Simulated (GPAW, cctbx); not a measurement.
# VPt₃: does the functional change the density? PBE, LDA and r²SCAN

VPt₃ (space group Pm3̄m, No. 221), with a = 3.918 Å. The same cell was run with PBE, LDA and r²SCAN in GPAW, and the bars show how far three structure factors of the conventional cell lie from those by PBE. The cell and the atoms were relaxed with PBE first. The run is spin-polarised and started ferromagnetic. Core electrons are frozen as in free atoms, for r²SCAN as in those by PBE.

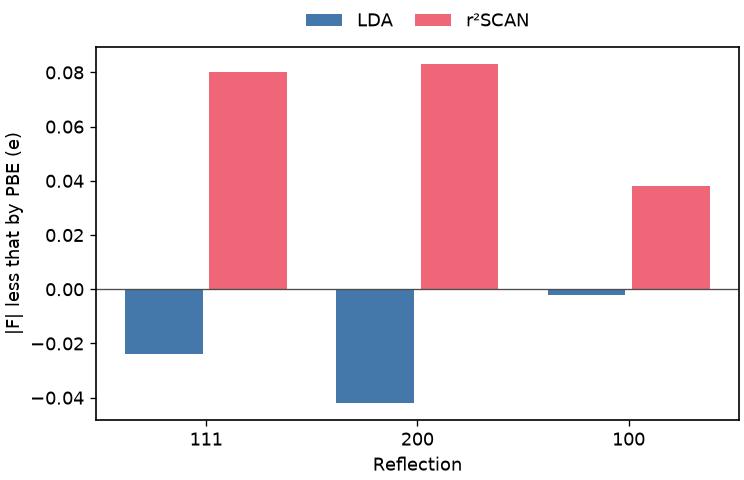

```
functional  F(111) (e)  F(200) (e)  F(100) (e)
       PBE     209.317     200.312      52.401
       LDA     209.293     200.270      52.399
    r²SCAN     209.397     200.395      52.439
```

The largest difference is 0.083 e, by r²SCAN on 200. For comparison, bonding itself changes |F| of 200 by −0.555 e with PBE, so the choice of functional is a small correction to it. Whether VPt₃ takes this structure at room conditions isn't tested here.

Values given without a source come from calculations.

Wall times of the underlying runs (VPt3), on shared hosts:

| program | run | level | atoms | k-mesh | cutoff | hardware | runs | wall time |
| --- | --- | --- | --- | --- | --- | --- | --- | --- |
| GPAW | SCF and density | PBE, spin-polarised | 4 | 6×6×6 | 450 eV | 4 MPI ranks of Arm Neoverse N1 | 1 | 30 s |
| cctbx | structure factors | – | – | – | – | 1 thread of Arm Neoverse N1 | 3 | 0.43 to 0.44 s each |
| GPAW | SCF and density | LDA, spin-polarised | 4 | 6×6×6 | 450 eV | 4 MPI ranks of Arm Neoverse N1 | 1 | 30 s |
| GPAW | SCF and density | r2SCAN, spin-polarised | 4 | 6×6×6 | 450 eV | 4 MPI ranks of Arm Neoverse N1 | 1 | 80 s |

Each time is that of one step. Some steps read the files of earlier runs, which need not all be listed here.
